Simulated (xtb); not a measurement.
# Ge2H3F2 (SMILES [F][Ge]([F])[GeH3]) at GFN2-xTB

Wanted: a geometry optimisation of Ge2H3F2. 

Program for the calculation: xtb 6.7.1.

2 further runs of the same task are left out: 2 set aside as unsound or not needed.

## Step 1: The system as given

Ge2H3F2 has 7 atoms, charge 0, and is taken as a doublet. SMILES: `[F][Ge]([F])[GeH3]`. All atoms were displaced at random from a relaxed shape. The run starts from this shape.

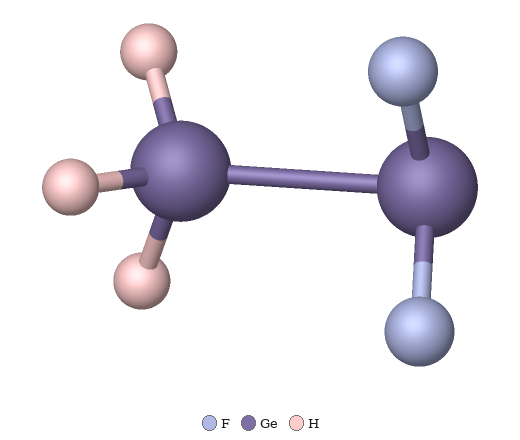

The structure, seen from a chosen angle (fluorine light blue, germanium purple, hydrogen pink).

## Step 2: A geometry optimisation at GFN2-xTB

detailed.inp reads:

```
$chrg 0
$spin 1
$opt
   hessian=lindh
$end
```

coord reads:

```
$coord
     -1.053106574731     -4.282421754582      2.020325097099  f
      1.434755662861     -3.105330248814      0.118051191005  ge
      3.480176322895     -1.700904690253      2.417280966838  f
     -0.527838301130      1.452235629514     -0.631055142058  ge
      1.175334060472      3.117594571363     -2.376368396239  h
     -1.633743823784      3.229976583994      1.282046894730  h
     -3.004475565543      1.224410247929     -2.666479150892  h
$end
```

Command:

```bash
$ xtb coord --gfn2 --input detailed.inp --opt normal > out.txt
```

Output:

```text
* xtb version 6.7.1
[...]
          :  # basis functions                  31          :
[...]
          :  # electrons                        25          :
[...]
          :  Hamiltonian                  GFN2-xTB          :
[...]
          :  net charge                          0          :
          :  unpaired electrons                  1          :
[...]
   *** convergence criteria satisfied after 13 iterations ***
[...]
   *** GEOMETRY OPTIMIZATION CONVERGED AFTER 14 ITERATIONS ***
[...]
   *** convergence criteria satisfied after 3 iterations ***
[...]
         ::                     SUMMARY                     ::
         :::::::::::::::::::::::::::::::::::::::::::::::::::::
         :: total energy             -14.950378885880 Eh    ::
         :: gradient norm              0.000323707230 Eh/a0 ::
         :: HOMO-LUMO gap              4.367387244543 eV    ::
         ::.................................................::
         :: SCC energy               -14.968945591632 Eh    ::
         :: -> isotropic ES            0.007428512081 Eh    ::
         :: -> anisotropic ES          0.000659245553 Eh    ::
         :: -> anisotropic XC          0.000424705871 Eh    ::
         :: -> dispersion             -0.003640834034 Eh    ::
         :: repulsion energy           0.018566705752 Eh    ::
         :: add. restraining           0.000000000000 Eh    ::
         :: total charge              -0.000000000000 e     ::
         :::::::::::::::::::::::::::::::::::::::::::::::::::::
[...]
        13        1.0000           -0.3784739             -10.2988 (HOMO)
        14                         -0.2179753              -5.9314 (LUMO)
[...]
     #   Z          covCN         q      C6AA      α(0)
     1   9 f        0.709    -0.320    12.563     4.185
     2  32 ge       2.112     0.458   240.396    32.221
     3   9 f        0.709    -0.321    12.575     4.187
     4  32 ge       3.490     0.138   171.714    23.664
     5   1 h        0.931     0.004     2.983     2.701
     6   1 h        0.933     0.037     2.490     2.467
     7   1 h        0.931     0.004     2.984     2.701
[...]
molecular dipole:
                 x           y           z       tot (Debye)
 q only:       -0.274       0.836      -1.574
   full:       -0.085       0.463      -1.675       4.422
molecular quadrupole (traceless):
[...]
          | TOTAL ENERGY              -14.950378885880 Eh   |
          | GRADIENT NORM               0.000323707230 Eh/α |
          | HOMO-LUMO GAP               4.367387244543 eV   |
           -------------------------------------------------
[...]
```

Standard error:

```text
normal termination of xtb
```

Run time: 0.22 s. Hardware: 1 thread of Intel Xeon at 2.50GHz (Skylake/Cascade Lake), shared host.

Steps, from the record of the run:

```csv
step,energy from the first frame kept (eV)
0,0.0000
1,-0.1749
2,-0.1871
3,-0.2207
4,-0.2261
5,-0.2299
6,-0.2310
7,-0.2327
8,-0.2334
9,-0.2338
10,-0.2341
11,-0.2344
12,-0.2347
13,-0.2347
```

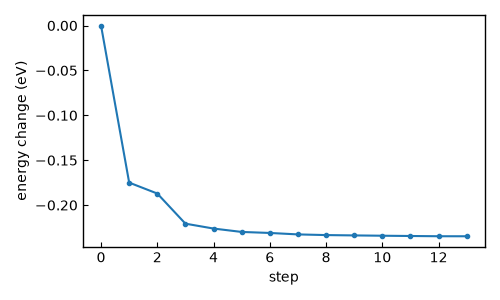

Energy along the run.

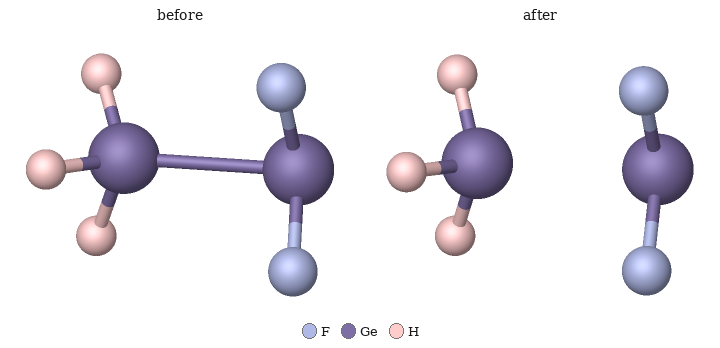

Before and after, at one scale.

After the run. Bond lengths: F1–Ge2 1.827 Å, Ge2–F3 1.828 Å, Ge2–Ge4 2.757 Å, Ge4–H5 1.527 Å, Ge4–H6 1.519 Å, Ge4–H7 1.527 Å. Angles: F1–Ge2–F3 95.3°, F1–Ge2–Ge4 93.6°, F3–Ge2–Ge4 92.0°, Ge2–Ge4–H5 108.8°, Ge2–Ge4–H6 120.9°, Ge2–Ge4–H7 109.7°, H5–Ge4–H6 105.8°, H5–Ge4–H7 104.6°, H6–Ge4–H7 105.8°.

## Step 3: Summary of results

Level: GFN2-xTB.

| quantity | value |
| --- | --- |
| total energy at the end | -14.95038 Eh |
| dipole moment | 4.42 D |
| HOMO energy (partly filled) | -10.30 eV |
| LUMO energy | -5.93 eV |
| dispersion energy | -9.56 kJ/mol |
| mean polarisability (D4 model) | 72.1 bohr³ |

In words: At the final geometry: Bond lengths: F1–Ge2 1.827 Å, Ge2–F3 1.828 Å, Ge2–Ge4 2.757 Å, Ge4–H5 1.527 Å, Ge4–H6 1.519 Å, Ge4–H7 1.527 Å. Angles: F1–Ge2–F3 95.3°, F1–Ge2–Ge4 93.6°, F3–Ge2–Ge4 92.0°, Ge2–Ge4–H5 108.8°, Ge2–Ge4–H6 120.9°, Ge2–Ge4–H7 109.7°, H5–Ge4–H6 105.8°, H5–Ge4–H7 104.6°, H6–Ge4–H7 105.8°. The optimisation took 14 steps and changed the energy by -0.235 eV.
